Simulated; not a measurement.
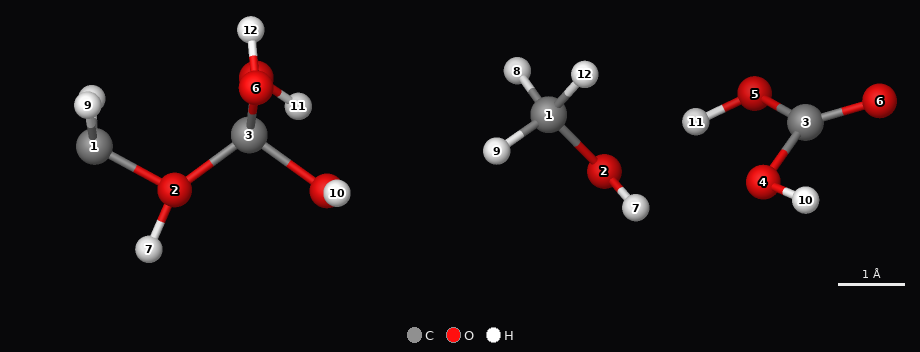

Two geometries of C₂H₆O₄, drawn at one scale. One is the start of a relaxation, the other its converged end. The picture is a ball-and-stick view, seen face on.

Theory: RKS PBE0-D4/def2-SVP. Set-up: no spin polarisation; force threshold 0.02 eV/Å; at most 50 steps.

Which of the two is the end point?

Answer. The right one is the relaxed one. The run was meant to prepare an end point of a later path (hydrogen shift) calculation, from a guessed geometry; whether the relaxed structure still is that end point isn't judged here. The energy falls by 143.2 kcal/mol in 43 accepted moves (45 points after the start). The largest force component goes from 4.6 to 0.019 eV/Å. The line search rejected the trial steps at points 12, 41 of the run, counted from 0. O6 moves most after the best rigid fit: 2.75 Å. Largest moves by element: O 2.75 Å, H 2.04 Å, C 1.49 Å. Among the contacts that change: O6–H12 0.949 → 4.587 Å, C1–H12 3.104 → 1.105 Å, O2–C3 1.417 → 3.197 Å, C3–O6 1.414 → 1.196 Å. New bonds form, among them: C1–H12 (3.10 → 1.10 Å). Bonds break, among them: O2–C3 (1.42 → 3.20 Å), O6–H12 (0.95 → 4.59 Å). Among the angles between lasting bonds that change: O4–C3–O6 103.7° → 122.2°, O5–C3–O6 109.0° → 126.2°, C1–O2–H7 95.2° → 108.5°.

The PBE0-D4/def2-SVP relaxation behind this (12 atoms in its input) took 3.9 min of wall time on 2 threads of Arm Neoverse N1, with a peak memory of 0.27 GiB. The command was `dft run input.yaml --threads 2 --pin off --max-ram 3072MiB --backend cpu --events-out ev --progress --plain --runs-dir out`. The host was shared with other jobs. The program was a development build.
